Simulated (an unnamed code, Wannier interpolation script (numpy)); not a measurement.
**Spin Hall response of 1T RuClBr monolayer**

How well does 1T RuClBr monolayer turn a charge current into a spin current?

Method: PBE, plane waves, spinors with spin–orbit coupling; Wannier interpolation on the unnamed code's states.

### 1. The starting structure

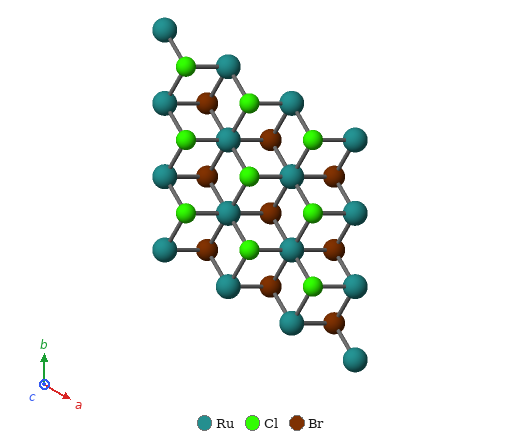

Start, viewed from above; ruthenium teal, chlorine green, bromine brown. 3×3×1 cells are drawn. Some periodic images of atoms are drawn too.

The cell holds 3 atoms: 1 Ru, 1 Cl and 1 Br. Its edges and angles: a = 3.526 Å, b = 3.526 Å, c = 15.960 Å, α = 90.0°, β = 90.0°, γ = 120.0°. own sheet built from covalent radii, 13 A of vacuum; start for a relaxation. Vacuum lies along c.

 

### 2. Coarse relaxation

The built sheet is only a guess, so atoms and in-plane cell are relaxed first, cheaply: no spin–orbit coupling and a coarse mesh. The height of the cell is held.

The input, input.yaml:

```yaml
crystal:
  lattice:
    - [3.52604, 0.0, 0.0]
    - [-1.76302, 3.05364, 0.0]
    - [0.0, 0.0, 15.96]
  atoms:
    - { symbol: Ru, position: [0.0, 0.0, 0.5062785], spin: 2.0 }
    - { symbol: Cl, position: [0.33333333, 0.66666667, 0.58946153] }
    - { symbol: Br, position: [0.66666667, 0.33333333, 0.40425997] }
magnetization:
  spin_polarized: true
kpoints:
  mp_grid: { grid: [6, 6, 1] }
scf:
  occupations: { method: fermi_dirac, width: 0.05 }
  max_iter: 100
hamiltonian:
  xc: pbe
relax:
  adjacent_minimum: "off"
  f_tol: 0.05
  max_steps: 40
  cell: { fix: [c, alpha, beta] }
```

Launch:

```bash
dft run input.yaml --threads 4 --pin off --max-ram 10240MiB --backend cpu --events-out ev --progress --plain --runs-dir out
```

Numbers of over 12 decimals in the logs are rounded to 6 here.

The log of the run:

```text
Engine: dft, aarch64-unknown-linux-gnu
Pseudopotentials: kind: paw
Pseudopotential: Ru, paw, valence charge 16, recommended cutoff 420 eV (normal), Ru.paw
Pseudopotential: Cl, paw, valence charge 7, recommended cutoff 420 eV (normal), Cl.paw
Pseudopotential: Br, paw, valence charge 7, recommended cutoff 420 eV (normal), Br.paw
Functional definition: PBE
[...]
cell:  # Å, volume = 188.8420 Å³
    - [3.696303, 0, 0]
    - [-1.848151, 3.201092, 0]
    - [0, 0, 15.96]
  atoms:
    - { symbol: Ru, position: [-4.662711949449329e-19, -9.325423898898665e-19, 0.501457] }
    - { symbol: Cl, position: [0.333333, 0.666667, 0.578574] }
    - { symbol: Br, position: [0.666667, 0.333333, 0.419969] }
[key lines of the parts left out:]
SCF converged after 10 iterations
Magnetization: 0.0000 μB (15.0000 up, 15.0000 down)
Free energy (F): -9741.872516 eV
Fermi energy:    0.408996 eV
P = ⅓ Tr σ = -0.0022 GPa (-0.022 kbar)
```

The job ended after 13 s (4 threads of Arm Neoverse V1, shared host; peak memory 0.46 GiB; 48 s of CPU time).

Relaxation path:

```csv
step,energy less that of the first step (eV),largest force component (eV/Å),pressure (GPa),volume (Å³)
1,0.0000,0.9581,-0.63,171.85
2,-0.1872,0.5566,0.56,182.84
3,-0.2080,0.4501,0.47,185.81
4,-0.2247,0.1693,-0.06,191.00
5,-0.2259,0.1915,-0.33,189.58
6,-0.2290,0.0233,0.00,188.84
7*,-0.2301,0.0235,0.00,188.84
```

Relaxation steps marked * repeat the geometry before them on a plane-wave basis chosen anew for their cell, so energy and pressure can jump there.

The run keeps the 6 symmetry operations that it works with, so distortions that break them were not tested.

```csv
cell as run,before,after,change
a (Å),3.526,3.696,+4.8 %
b (Å),3.526,3.696,+4.8 %
```

The atoms that moved most (Å, along periodic axes as changes of fractional coordinates times the final cell, across vacuum about the mean position):

```csv
atom,dx,dy,dz,length
Br3,0.000,0.000,0.251,0.251
Cl2,0.000,0.000,-0.174,0.174
Ru1,0.000,0.000,-0.077,0.077
```

Final coordinates:

```
Ru Cl Br
1.0
     3.69630    0.00000    0.00000
    -1.84815    3.20109    0.00000
     0.00000    0.00000   15.96000
Ru Cl Br
1 1 1
Cartesian
  0.0000 0.0000 8.0033
  0.0000 2.1341 9.2340
  1.8482 1.0670 6.7027
```

### 3. Relaxation

A finer mesh and a tighter force limit carry the relaxation on; a new start also renews the basis for the changed cell.

input.yaml, the sections that differ from step 2:

```yaml
crystal:
  lattice:
    - [3.6963026198, 0.0, 0.0]
    - [-1.8481513099, 3.2010919688, 0.0]
    - [0.0, 0.0, 15.96]
  atoms:
    - { symbol: Ru, position: [0.0, 0.0, 0.5014571954], spin: 2.0 }
    - { symbol: Cl, position: [0.3333333333, 0.6666666667, 0.5785740321] }
    - { symbol: Br, position: [0.6666666667, 0.3333333333, 0.4199687725] }
kpoints:
  mp_grid: { grid: [8, 8, 1] }
relax:
  adjacent_minimum: "off"
  f_tol: 0.01
  max_steps: 60
  cell: { fix: [c, alpha, beta] }
# magnetization, scf, hamiltonian: as in step 2
```

The log of the run:

```text
[...]
Crystal: 3 atoms, lattice volume = 188.842 Å³
Basis set: ecut = 420 eV, 3701 PW (Γ), exchange–correlation on 50×50×216 points (8 copies of the dense FFT grid, shifted against one another)
Bands: 20, of which v1, the nominal top of the filled ones, is band 15 counted from 1 (14 counted from 0)
Symmetry: 6 space group operations
[...]
P = ⅓ Tr σ = 0.0044 GPa (0.044 kbar)
--- Relaxed structure (3 steps of the walk, 3 accepted, 1 SCFs on fresh bases) ---
[...]
cell:  # Å, volume = 188.7857 Å³
    - [3.695751, 0.0, 0]
    - [-1.847876, 3.200614, 0]
    - [0, 0, 15.96]
  atoms:
    - { symbol: Ru, position: [0, 0, 0.501304] }
    - { symbol: Cl, position: [0.333333, 0.666667, 0.578684] }
    - { symbol: Br, position: [0.666667, 0.333333, 0.420012] }
[key lines of the parts left out:]
SCF converged after 7 iterations
Magnetization: 0.0000 μB (15.0000 up, 15.0000 down)
Free energy (F): -9741.872693 eV
Fermi energy:    0.376754 eV
```

It took 8.3 s on 4 threads; peak memory 0.48 GiB; 31 s of CPU time.

Little changed from the start: no atom moved by 0.005 Å and no cell edge by 0.1 %.

The relaxations use PAW potentials, the runs below norm-conserving ones.

### 4. SCF on spinors

Without spin–orbit coupling the anomalous Hall conductivity of a collinear magnet vanishes, so the run uses two-component states. It also sets the energy scale for the windows of the Wannier step. With the coupling on, the direction of the moments lowers the symmetry and decides which components may be finite. A path through the zone is solved too, as a test for the model.

Starting order: parallel moments, majority spin along (0.00, 0.00, 1.00).

The input, input.yaml:

```yaml
crystal:
  lattice:
    - [3.6957512783, 0.0, 0.0]
    - [-1.8478756392, 3.2006144931, 0.0]
    - [0.0, 0.0, 15.96]
  atoms:
    - { symbol: Ru, position: [0.0, 0.0, 0.5013035645], spin: 2.0, spin_axis: [0.0, 0.0, 1.0] }
    - { symbol: Cl, position: [0.3333333333, 0.6666666667, 0.5786843261] }
    - { symbol: Br, position: [0.6666666667, 0.3333333333, 0.4200121095] }
kpoints:
  mp_grid: { grid: [7, 7, 1] }
  band_path:
    path:
      - [0.0, 0.0, 0.0]
      - [0.5, 0.0, 0.0]
      - [0.3333333333, 0.3333333333, 0.0]
      - [0.0, 0.0, 0.0]
    npoints: 15
scf:
  occupations: { method: fermi_dirac, width: 0.05 }
  n_extra_bands: 8
  max_iter: 120
hamiltonian:
  xc: pbe
  pseudopotentials: { kind: nc_fr }
magnetization:
  noncollinear: true
  spin_orbit: true
basis:
  ecutwfc: 910.0
output:
  write_bands: true
  eigenvalues: true
checkpoint:
  write: ck
```

The log of the run:

```text
Warning: basis.ecutwfc = 910 eV is below the records' recommended 1142.878222 eV, and the density's cutoff is lower with it unless basis.ecutrho_ratio is high enough to keep the records' density cutoff: compare with a run at a higher cutoff
[...]
Crystal: 3 atoms, lattice volume = 188.786 Å³
Basis set: ecut = 910 eV, 11629 PW (Γ)
Bands: 38, of which v1, the nominal top of the filled ones, is band 30 counted from 1 (29 counted from 0)
Symmetry: 3 space group operations + 3 with time reversal
[...]
k-points: 12 of 49 (time reversal used)
Projection manifold: j_resolved (fully-relativistic pseudo-atomic orbitals)
[...]
Starting moments: Σ|m| = 2 μB on 1 of 3 sites
[...]
SCF iter   1: F=—  HF=-3624.956913 eV  |F-HF|=—  |Δ(HF+E_count)|=         —  Δρ=6.37e-2  dr2=1.33e0  dr2_m=1.76e0  ethr=3.10e-3  |M|=5.55e-2 ∫|m|=4.58e-1 μB  |m|>n=1.6e-1 m-floor=1.6e-1 τ_xc=0.0e0 mc-row=1.6e-1  β_m=0.30  ⟨swp⟩=15.7  Hψ=3409  notcnv=0
[...]
spin=Noncollinear: Resta preconditioning applied to the charge; magnetization (m_x, m_y, m_z) channels mix plain (no charge-response kernel on spin).
SCF iter   2: F=—  HF=-3625.039977 eV  |F-HF|=—  |Δ(HF+E_count)|=   8.31e-2  Δρ=4.72e-2  dr2=4.86e-1  dr2_m=9.64e-1  ethr=3.10e-3  |M|=2.13e-2 ∫|m|=3.58e-1 μB  |m|>n=1.5e-1 m-floor=1.5e-1 τ_xc=6.7e-3 mc-row=1.5e-1 uncertified=46  β_m=0.30  ⟨swp⟩=3.0  Hψ=678  notcnv=0  defer=5
[...]
SCF iter   7: F=—  HF=-3625.266762 eV  |F-HF|=—  |Δ(HF+E_count)|=   1.24e-2  Δρ=1.02e-2  dr2=6.63e-5  dr2_m=4.50e-2  ethr=7.86e-7  |M|=7.40e-3 ∫|m|=1.09e-1 μB  |m|>n=9.6e-2 m-floor=1.7e-1 τ_xc=2.8e-3 mc-row=1.7e-1 uncertified=38989  β_m=0.30  ⟨swp⟩=3.1  Hψ=903  notcnv=0  defer=6
[...]
spin-set hold released at iteration 7 (site moments contracting): the magnetisation degrees of freedom join the quasi-Newton model from the next iteration; the mixer history was flushed
SCF iter   8: F=—  HF=-3625.273738 eV  |F-HF|=—  |Δ(HF+E_count)|=   6.98e-3  Δρ=7.59e-3  dr2=2.56e-5  dr2_m=2.50e-2  ethr=2.21e-7  |M|=6.26e-3 ∫|m|=8.67e-2 μB  |m|>n=1.5e-1 m-floor=1.6e-1 τ_xc=1.9e-3 mc-row=1.6e-1 uncertified=37455  β_m=0.65  ⟨swp⟩=3.4  Hψ=978  notcnv=0  defer=6
[...]
SCF iter  17: F=-3625.283032 eV  HF=-3625.283032 eV  |F-HF|=1.55e-11  |Δ(HF+E_count)|=  3.87e-11  Δρ=1.33e-7  dr2=2.15e-11  dr2_m=1.06e-11  ethr=1.00e-12  |M|=3.14e-8 ∫|m|=3.99e-6 μB  |m|>n=0.0e0 m-floor=0.0e0 τ_xc=2.1e-11 mc-row=0.0e0  ⟨swp⟩=3.8  Hψ=1340  notcnv=0
[...]
SCF 1 converged in 17 iterations: F = -3625.283032 eV  dr2 = 2.15e-11
NSCF: frozen V_eff on 46 k-points
SCF converged after 17 iterations
Magnetization: |M| = 0.0000 μB,  M = (-0.0000, -0.0000, -0.0000) μB
Absolute magnetization: 0.0000 μB (∫|m|)
  site 0: m = (-0.0000, -0.0000, +0.0000) μB, |m| = 0.0000 μB  (R = 1.02 Å)
  site 1: m = (+0.0000, +0.0000, -0.0000) μB, |m| = 0.0000 μB  (R = 1.02 Å)
  site 2: m = (-0.0000, -0.0000, -0.0000) μB, |m| = 0.0000 μB  (R = 1.03 Å)
Free energy (F): -3625.283032 eV
[...]
Internal energy: -3625.283028 eV  (E = F + TS)
E sigma→0 (E₀):  -3625.283030 eV
Entropy (-TS):   -0.000004 eV (-0.001 meV/atom)
Fermi energy:    0.422730 eV
[...]
--- Band table (eV; the first three rows and the last of 12) ---
  k-point 0: bands = [... 26 lower, -1.3494, -1.3494, -0.3109, -0.3109, 1.7020, 1.7020, 1.7234, 1.7234, ... 4 higher]
  k-point 1: bands = [... 26 lower, -0.9950, -0.9881, -0.2174, -0.1913, 1.1733, 1.1758, 1.5537, 1.5629, ... 4 higher]
  k-point 2: bands = [... 26 lower, -0.6302, -0.6285, -0.2156, -0.1929, 1.0115, 1.0174, 1.4596, 1.4713, ... 4 higher]
  k-point 11: bands = [... 26 lower, -0.5749, -0.5201, -0.3639, -0.2843, 1.1165, 1.1380, 1.4398, 1.4627, ... 4 higher]
```

Wall time 70 s (4 threads); peak memory 1.9 GiB; 4.5 min of CPU time.

Numbers from this step:

```yaml
fermi_energy: 0.4227 eV
gap_the_smaller_of_mesh_and_path: 1.097 eV
magnetization: 0 μB
```

The spin moment about the atom, smooth weight 0.5 Å wide vanishes on all atoms.

The moments are lost.

The cutoff lies under the one recommended for these potentials, to save time; total energies need not be converged at it.

### 5. Topological invariants

The run restarts from the converged density, follows the filled states over planes of the zone, and reads parities where the symmetry of the state allows it.

input.yaml, the sections that differ from step 4:

```yaml
kpoints:
  mp_grid: { grid: [7, 7, 1] }
checkpoint:
  read: ck
output:
  topological_invariants: true
# crystal, scf, hamiltonian, magnetization, basis: as in step 4
```

The log of the run:

```text
[...]
Crystal: 3 atoms, lattice volume = 188.786 Å³
Basis set: ecut = 910 eV, 11629 PW (Γ)
Bands: 38, of which v1, the nominal top of the filled ones, is band 30 counted from 1 (29 counted from 0)
Symmetry: 3 space group operations + 3 with time reversal
[...]
k-points: 12 of 49 (time reversal used)
[...]
the run has no time-reversal symmetry; each plane has a Chern number C
  bands 30 and 31 are separated throughout the plane, as estimated from the states at the SCF's k-points
  smallest direct gap kept (no minimum is searched for): 1.1014 eV, known to 1.8e-3 eV, at k = (0.2395, 0.7605, 0.0000) in reciprocal vectors
  plane       C
  k3 = 0      0
[key lines of the parts left out:]
Converged-ψ floor refinement (derivative, response, wavefunction or occupation consumer): ⟨swp⟩=9.0  Hψ=2160  notcnv=0
SCF converged after 3 iterations
Magnetization: |M| = 0.0000 μB,  M = (-0.0000, -0.0000, -0.0000) μB
Free energy (F): -3625.283032 eV
Fermi energy:    0.422737 eV
```

Wall time 58 s (4 threads); peak memory 1.8 GiB.

Planes of the zone:

```csv
normal,place,result
b3,centre,Chern number 0
```

All planes carry Chern number 0, so the filled bands give no quantised Hall current.

### 6. Wannier functions

Hall sums need up to millions of k-points, far too many to solve directly. Wannier functions carry the Hamiltonian from a coarse mesh to any point. States in the frozen window are kept exactly on the mesh, and the wide outer window gives the s and p orbitals states to project on.

Trial orbitals: Ru 5s, Ru 4d, Cl 3s, Cl 3p, Br 4s and Br 4p (28 spinor functions). The windows are counted from 0.40 eV, midway between the highest filled and the lowest empty state of the run before: outer to 11.2 eV above it, frozen to 2.6 eV.

Edit input.yaml of step 5 so:

```diff
@@ -25,3 +25,14 @@
   read: ck
+  post_process_only: true
 output:
-  topological_invariants: true
+  wannier:
+    kmesh: [4, 4, 1]
+    projections:
+      - { species: Ru, l: s, shell: 5 }
+      - { species: Ru, l: d, shell: 4 }
+      - { species: Cl, l: s, shell: 3 }
+      - { species: Cl, l: p, shell: 3 }
+      - { species: Br, l: s, shell: 4 }
+      - { species: Br, l: p, shell: 4 }
+    seedname: w
+    disentanglement: { window: [-17.31, 11.55], frozen_window: [-17.31, 3.03] }
```

The log of the run:

```text
[...]
Crystal: 3 atoms, lattice volume = 188.786 Å³
Basis set: ecut = 910 eV, 11629 PW (Γ)
Bands: 38, of which v1, the nominal top of the filled ones, is band 30 counted from 1 (29 counted from 0)
Symmetry: 3 space group operations + 3 with time reversal
[...]
k-points: 12 of 49 (time reversal used)
Projection manifold: j_resolved (fully-relativistic pseudo-atomic orbitals)
[...]
SCF 1: post-processed at a frozen density
[...]
WARN: eigensolver did not converge (k=0): 4 band(s) unlocked after 20 sweeps at ethr=1.92e-12 eV (storage-precision floor; scheduled 1.00e-12 eV) (lowest unlocked band 34, counted from 0; max residual 2.69e-2 eV among the unlocked bands, 2.69e-2 eV over every band; other slots of this pass that fall short are told together in one closing line; warning suppressed until the next SCF loop or pass starts)
WARN: eigensolver did not converge in 7 slots of this pass, the one above among them; of largest residual over every band (k=6): 4 band(s) unlocked (lowest unlocked band 34, counted from 0; max residual 1.06e-1 eV among the unlocked bands, 1.06e-1 eV over every band); of lowest unlocked band (k=0): band 34
the Wannier pass solved 7 of the 16 points of its mesh, and has the states at the others by symmetry: states obtained by the crystal's operations at points that were solved too leave a residual of 2.44e-13 eV (read by the count's bands and the next), within 1.67e-5 eV
[...]
post-processed at a frozen density (a non-self-consistent diagonalisation pass)
Frozen density: held to its close (this run's Kohn–Sham map moves it by 1.004 times the closing residual that it is held to, a close tighter than 2.5e-8 e/Å³ being held as that figure; up to 4 times is held)
Magnetization: |M| = 0.0000 μB,  M = (-0.0000, -0.0000, -0.0000) μB
Absolute magnetization: 0.0000 μB (∫|m|)
  site 0: m = (-0.0000, -0.0000, +0.0000) μB, |m| = 0.0000 μB  (R = 1.02 Å)
  site 1: m = (+0.0000, +0.0000, -0.0000) μB, |m| = 0.0000 μB  (R = 1.02 Å)
  site 2: m = (-0.0000, -0.0000, -0.0000) μB, |m| = 0.0000 μB  (R = 1.03 Å)
Free energy (F): -3625.283032 eV
[...]
Internal energy: -3625.283028 eV  (E = F + TS)
E sigma→0 (E₀):  -3625.283030 eV
Entropy (-TS):   -0.000004 eV (-0.001 meV/atom)
Fermi energy:    0.422730 eV
[...]
--- Band table (eV; the first three rows and the last of 12) ---
  k-point 0: bands = [... 26 lower, -1.3494, -1.3494, -0.3109, -0.3109, 1.7020, 1.7020, 1.7234, 1.7234, ... 4 higher]
  k-point 1: bands = [... 26 lower, -0.9950, -0.9881, -0.2174, -0.1913, 1.1733, 1.1758, 1.5537, 1.5629, ... 4 higher]
  k-point 2: bands = [... 26 lower, -0.6302, -0.6285, -0.2156, -0.1929, 1.0115, 1.0174, 1.4596, 1.4713, ... 4 higher]
  k-point 11: bands = [... 26 lower, -0.5749, -0.5201, -0.3639, -0.2843, 1.1165, 1.1380, 1.4398, 1.4627, ... 4 higher]
```

Elapsed: 93 s, on 4 threads; peak memory 2.1 GiB.

The run warns that some states missed the solver's threshold; the test on the path below shows whether that reached the model.

The run wrote the overlaps, projections and energies for the next step.

[end of part 1 of 2]

[Logs and program files are shortened in this print: banners, set-up blocks, solver, clock and traceback lines can be left out without a mark of their own.]

[Logs are printed without paths, hosts, clocks, repeated set-up lines and the standing remarks that a program may print on its own settings, such as how far it seeks lower states.]

[Hosts, paths, dates, database ids (printed as entryN), source tags and the programs' standing remarks are cut or masked in the printed files.]

[Where a cell is said to come from a database of computed structures, the database is the Materials Project.]

[Lattice constants of own cells that a recipe calls measured were typed without a cited source.]
